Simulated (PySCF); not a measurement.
# Geometry relaxation, with input and output: CH3F3S

CH3F3S, computed with PBE0-D3(BJ)/def2-SVPD geometry optimisation, gas phase (PySCF 2.14.0).

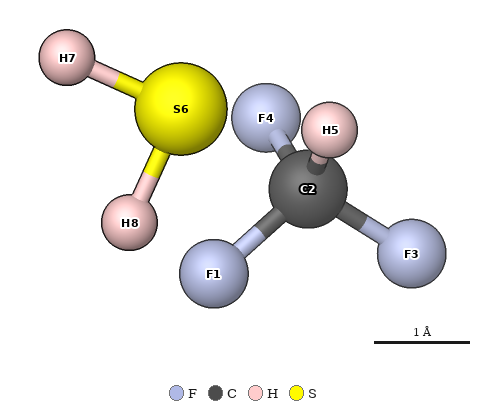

Figure 1. The structure as given in the input (ball-and-stick view, seen at a tilt; atoms are numbered from 1 in the order of the input).

### Results in brief

- outcome: converged
- total energy: −736.815085 hartree
- dipole moment: 2.03 D
- point group: C1
- hardware: 1 CPU thread, shared host
- wall time: 93 s
- peak memory: 0.57 GiB

### The input
```
{"job": {"xc": "PBE0", "basis": "def2-SVPD", "d3": "d3bj", "grid": 2, "kind": "geom", "shake": 0.01}, "charge": 0, "multiplicity": 1, "parts": [{"atoms": "0-4", "charge": 0, "multiplicity": 1}, {"atoms": "5-7", "charge": 0, "multiplicity": 1}]}
F      1.083355    -0.739148    -0.258568
C     -0.001561     0.052531    -0.024813
F     -1.104941    -0.613368    -0.393444
F     -0.024038     0.283360     1.281315
H      0.083118     0.999397    -0.589935
S      2.403585     2.007066    -1.876272
H      3.557607     2.470400    -1.389215
H      2.900424     0.773824    -1.975931
```

The first line tells a small driver script what to run in PySCF; the rest is the geometry in Å.

Launch command:
```bash
OMP_NUM_THREADS=1 python <driver script> task.json out
```

### Log
```
step   0  E = -736.81248686  max force = 0.016915
step   1  E = -736.81415122  max force = 0.006365
step   2  E = -736.81432286  max force = 0.002575
step   3  E = -736.81439737  max force = 0.001091
step   4  E = -736.81455931  max force = 0.004610
step   5  E = -736.81474062  max force = 0.008408
step   6  E = -736.81485349  max force = 0.004811
step   7  E = -736.81495030  max force = 0.000993
step   8  E = -736.81495850  max force = 0.000747
step   9  E = -736.81496884  max force = 0.000708
step  10  E = -736.81500215  max force = 0.002215
step  11  E = -736.81503324  max force = 0.002663
step  12  E = -736.81506441  max force = 0.001478
step  13  E = -736.81508235  max force = 0.000133
step  14  E = -736.81508533  max force = 0.000232
optimisation converged
```

### Trajectory as extended XYZ (Å, eV, eV/Å), 15 frames, from step=0 to step=14
```
8
Properties=species:S:1:pos:R:3:forces:R:3 step=0 energy=-20049.68900
F     1.0834   -0.7391   -0.2586   -0.8698   0.4826  -0.0945
C    -0.0016    0.0525   -0.0248    0.6654  -0.4199  -0.2869
F    -1.1049   -0.6134   -0.3934    0.4334   0.1571   0.2768
F    -0.0240    0.2834    1.2813   -0.3032   0.0138   0.0127
H     0.0831    0.9994   -0.5899    0.0635  -0.2776   0.1282
S     2.4036    2.0071   -1.8763   -0.3752   0.2922  -0.1769
H     3.5576    2.4704   -1.3892    0.2924   0.2211   0.1834
H     2.9004    0.7738   -1.9759    0.0935  -0.4694  -0.0427
8
Properties=species:S:1:pos:R:3:forces:R:3 step=1 energy=-20049.73429
F     1.0195   -0.8596   -0.2548    0.3110  -0.1959   0.0108
C     0.0475   -0.0124    0.0530   -0.3273   0.1795   0.0909
F    -1.1085   -0.5555   -0.3273   -0.1119   0.0168  -0.1115
F     0.0069    0.1457    1.3762    0.1325  -0.0181   0.0366
H     0.2136    0.9534   -0.4423    0.0144   0.0198  -0.0176
S     2.3820    2.0730   -1.9882    0.1548  -0.0868  -0.0070
H     3.5191    2.5535   -1.4308   -0.1218  -0.0480  -0.0168
H     2.8746    0.8116   -2.0566   -0.0516   0.1326   0.0145
8
Properties=species:S:1:pos:R:3:forces:R:3 step=2 energy=-20049.73896
F     1.0264   -0.8640   -0.2456    0.0234  -0.0925  -0.0350
C     0.0462   -0.0131    0.0555   -0.0579   0.1324   0.0456
F    -1.1138   -0.5435   -0.3383    0.0921   0.0164   0.0403
F     0.0175    0.1410    1.3799   -0.0434  -0.0399  -0.0341
H     0.2217    0.9534   -0.4373    0.0066  -0.0127  -0.0093
S     2.3814    2.0703   -1.9968    0.0094   0.0025  -0.0442
H     3.5058    2.5508   -1.4247   -0.0253  -0.0006   0.0316
H     2.8771    0.8157   -2.0597   -0.0050  -0.0056   0.0051
8
Properties=species:S:1:pos:R:3:forces:R:3 step=3 energy=-20049.74099
F     1.0266   -0.8728   -0.2419   -0.0285   0.0235  -0.0184
C     0.0523   -0.0091    0.0584    0.0040  -0.0421   0.0350
F    -1.1082   -0.5308   -0.3422    0.0374   0.0257   0.0137
F     0.0179    0.1344    1.3833   -0.0240   0.0093  -0.0392
H     0.2368    0.9564   -0.4329    0.0327  -0.0125   0.0162
S     2.3788    2.0675   -2.0078   -0.0349   0.0313  -0.0561
H     3.4901    2.5505   -1.4153    0.0020   0.0098   0.0452
H     2.8790    0.8161   -2.0645    0.0113  -0.0449   0.0035
8
Properties=species:S:1:pos:R:3:forces:R:3 step=4 energy=-20049.74540
F     1.0283   -0.8970   -0.2317   -0.1419   0.1797   0.0594
C     0.0727   -0.0025    0.0690    0.1598  -0.2371  -0.0725
F    -1.0920   -0.4854   -0.3586   -0.0531   0.0112  -0.0179
F     0.0187    0.1196    1.3933    0.0119   0.0352   0.0040
H     0.2965    0.9600   -0.4104    0.0466   0.0144   0.0336
S     2.3689    2.0592   -2.0461   -0.0665   0.0514  -0.0616
H     3.4346    2.5506   -1.3824    0.0182   0.0107   0.0507
H     2.8850    0.8145   -2.0811    0.0250  -0.0656   0.0042
8
Properties=species:S:1:pos:R:3:forces:R:3 step=5 energy=-20049.75033
F     1.0284   -0.9422   -0.2056   -0.1980   0.2975   0.0858
C     0.1168    0.0080    0.0874    0.3306  -0.4323  -0.1673
F    -1.0551   -0.3938   -0.3921   -0.1495   0.0173  -0.0703
F     0.0227    0.0943    1.4091    0.0205   0.0877   0.1253
H     0.4236    0.9624   -0.3616    0.0131   0.0289   0.0285
S     2.3510    2.0447   -2.1226   -0.0593   0.0415  -0.0389
H     3.3127    2.5473   -1.3217    0.0185   0.0080   0.0350
H     2.8975    0.8118   -2.1107    0.0241  -0.0486   0.0019
8
Properties=species:S:1:pos:R:3:forces:R:3 step=6 energy=-20049.75340
F     1.0298   -0.9506   -0.1985   -0.1485   0.2007   0.0875
C     0.1292    0.0058    0.0903    0.2406  -0.2474  -0.1513
F    -1.0464   -0.3771   -0.3985   -0.1147  -0.0080  -0.0463
F     0.0262    0.0966    1.4125    0.0250   0.0370   0.0902
H     0.4490    0.9586   -0.3539    0.0097   0.0159   0.0208
S     2.3459    2.0429   -2.1375   -0.0261   0.0184  -0.0173
H     3.2851    2.5462   -1.3091    0.0032   0.0016   0.0175
H     2.8995    0.8119   -2.1172    0.0107  -0.0182  -0.0010
8
Properties=species:S:1:pos:R:3:forces:R:3 step=7 energy=-20049.75604
F     1.0307   -0.9639   -0.1786    0.0376  -0.0511  -0.0199
C     0.1502    0.0022    0.0913   -0.0030   0.0323   0.0055
F    -1.0328   -0.3575   -0.4065    0.0026   0.0051  -0.0021
F     0.0371    0.1049    1.4152   -0.0143   0.0167   0.0326
H     0.4903    0.9507   -0.3483   -0.0193  -0.0052  -0.0163
S     2.3367    2.0413   -2.1594    0.0166  -0.0125   0.0138
H     3.2385    2.5437   -1.2880   -0.0138  -0.0056  -0.0068
H     2.9026    0.8142   -2.1291   -0.0064   0.0203  -0.0068
8
Properties=species:S:1:pos:R:3:forces:R:3 step=8 energy=-20049.75626
F     1.0325   -0.9673   -0.1750    0.0085  -0.0203   0.0059
C     0.1528    0.0013    0.0919   -0.0148   0.0384  -0.0020
F    -1.0306   -0.3575   -0.4060    0.0064  -0.0116   0.0075
F     0.0379    0.1105    1.4157    0.0017  -0.0023  -0.0036
H     0.4920    0.9479   -0.3522    0.0012  -0.0065  -0.0076
S     2.3356    2.0414   -2.1603    0.0022  -0.0032   0.0053
H     3.2333    2.5429   -1.2850   -0.0054  -0.0013   0.0009
H     2.9034    0.8158   -2.1321    0.0002   0.0068  -0.0064
8
Properties=species:S:1:pos:R:3:forces:R:3 step=9 energy=-20049.75654
F     1.0354   -0.9729   -0.1650   -0.0097   0.0096   0.0195
C     0.1566    0.0001    0.0920   -0.0268   0.0151   0.0050
F    -1.0272   -0.3625   -0.4028    0.0119  -0.0154   0.0144
F     0.0408    0.1234    1.4152    0.0121  -0.0079  -0.0364
H     0.4955    0.9416   -0.3626    0.0144  -0.0041  -0.0009
S     2.3329    2.0424   -2.1611   -0.0119   0.0068  -0.0039
H     3.2242    2.5413   -1.2785    0.0028   0.0020   0.0080
H     2.9053    0.8194   -2.1391    0.0072  -0.0062  -0.0056
8
Properties=species:S:1:pos:R:3:forces:R:3 step=10 energy=-20049.75745
F     1.0499   -0.9916   -0.1158   -0.0475   0.0813   0.0399
C     0.1692   -0.0067    0.0910   -0.0658  -0.0418   0.0398
F    -1.0152   -0.3982   -0.3815    0.0299  -0.0214   0.0280
F     0.0537    0.1871    1.4076    0.0370  -0.0258  -0.1139
H     0.5015    0.9100   -0.4152    0.0453   0.0042   0.0142
S     2.3209    2.0490   -2.1602   -0.0449   0.0323  -0.0302
H     3.1921    2.5341   -1.2517    0.0210   0.0091   0.0270
H     2.9146    0.8376   -2.1724    0.0250  -0.0379  -0.0047
8
Properties=species:S:1:pos:R:3:forces:R:3 step=11 energy=-20049.75829
F     1.0685   -1.0070   -0.0545   -0.0587   0.1033   0.0354
C     0.1822   -0.0155    0.0916   -0.0693  -0.0719   0.0588
F    -1.0008   -0.4440   -0.3515    0.0327  -0.0105   0.0288
F     0.0684    0.2611    1.3942    0.0438  -0.0364  -0.1369
H     0.5077    0.8689   -0.4730    0.0472   0.0117   0.0237
S     2.3071    2.0577   -2.1621   -0.0529   0.0405  -0.0396
H     3.1529    2.5238   -1.2208    0.0258   0.0106   0.0347
H     2.9275    0.8614   -2.2139    0.0315  -0.0472  -0.0049
8
Properties=species:S:1:pos:R:3:forces:R:3 step=12 energy=-20049.75914
F     1.0773   -1.0155   -0.0193   -0.0353   0.0613   0.0147
C     0.1912   -0.0205    0.0947   -0.0331  -0.0504   0.0432
F    -0.9910   -0.4623   -0.3357    0.0154  -0.0028   0.0136
F     0.0776    0.2953    1.3872    0.0248  -0.0214  -0.0760
H     0.5205    0.8465   -0.4946    0.0217   0.0081   0.0115
S     2.2999    2.0629   -2.1721   -0.0276   0.0234  -0.0219
H     3.1193    2.5162   -1.2005    0.0145   0.0061   0.0195
H     2.9385    0.8759   -2.2394    0.0196  -0.0242  -0.0047
8
Properties=species:S:1:pos:R:3:forces:R:3 step=13 energy=-20049.75963
F     1.0820   -1.0180    0.0016   -0.0012   0.0012  -0.0029
C     0.1919   -0.0263    0.0973    0.0039  -0.0008   0.0050
F    -0.9893   -0.4821   -0.3190   -0.0068  -0.0012   0.0009
F     0.0834    0.3162    1.3818   -0.0001  -0.0029  -0.0008
H     0.5178    0.8303   -0.5096   -0.0011  -0.0005   0.0009
S     2.2976    2.0689   -2.1761    0.0024   0.0017  -0.0017
H     3.1059    2.5122   -1.1893   -0.0007  -0.0007   0.0016
H     2.9480    0.8879   -2.2585    0.0036   0.0031  -0.0031
8
Properties=species:S:1:pos:R:3:forces:R:3 step=14 energy=-20049.75971
F     1.0807   -1.0190    0.0015    0.0021  -0.0071  -0.0046
C     0.1907   -0.0276    0.0985    0.0095   0.0034  -0.0037
F    -0.9911   -0.4835   -0.3161   -0.0062   0.0002  -0.0014
F     0.0840    0.3146    1.3830   -0.0029   0.0015   0.0119
H     0.5163    0.8290   -0.5085   -0.0063  -0.0010  -0.0010
S     2.2990    2.0705   -2.1778    0.0055  -0.0023   0.0028
H     3.1044    2.5119   -1.1877   -0.0025  -0.0011  -0.0011
H     2.9514    0.8906   -2.2622    0.0008   0.0064  -0.0029
```

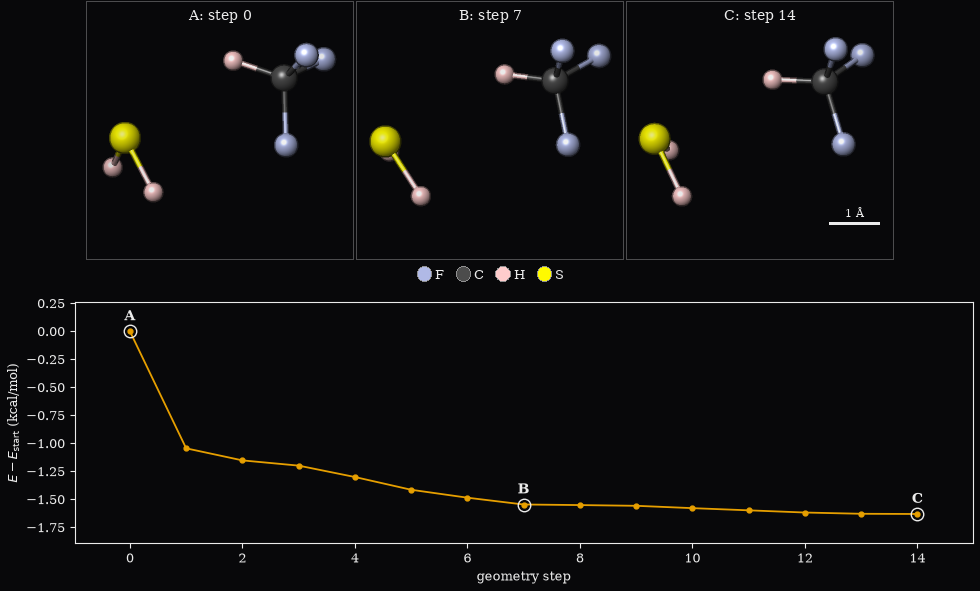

Figure 2. Frames of the relaxation (ball-and-stick view, seen at a tilt) above the curves, on which the letters mark them (steps are counted from 0).

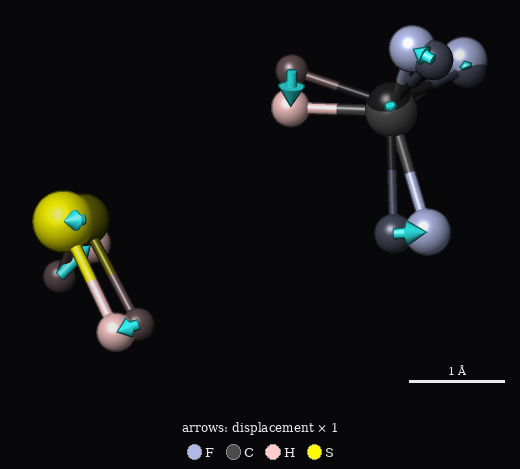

Figure 3. Start (faint) and end (solid) with the displacements as teal arrows, at true length (ball-and-stick view, seen at a tilt). The two geometries are laid on each other by the best rigid fit. After 14 geometry steps the energy has fallen by 1.63 kcal/mol. The largest force component goes from 0.87 to 0.012 eV/Å. H7 moves most after the best rigid fit: 0.48 Å. Largest moves by element: H 0.48 Å, F 0.36 Å, S 0.26 Å, C 0.09 Å. Among the contacts that change: F1–C2 1.363 → 1.336 Å, S6–H8 1.333 → 1.351 Å, S6–H7 1.336 → 1.350 Å, C2–F3 1.340 → 1.333 Å. (Atoms are counted from 1 in the order of the input.)

Hardware: one thread of Arm Neoverse V2. The machine was shared with other jobs.
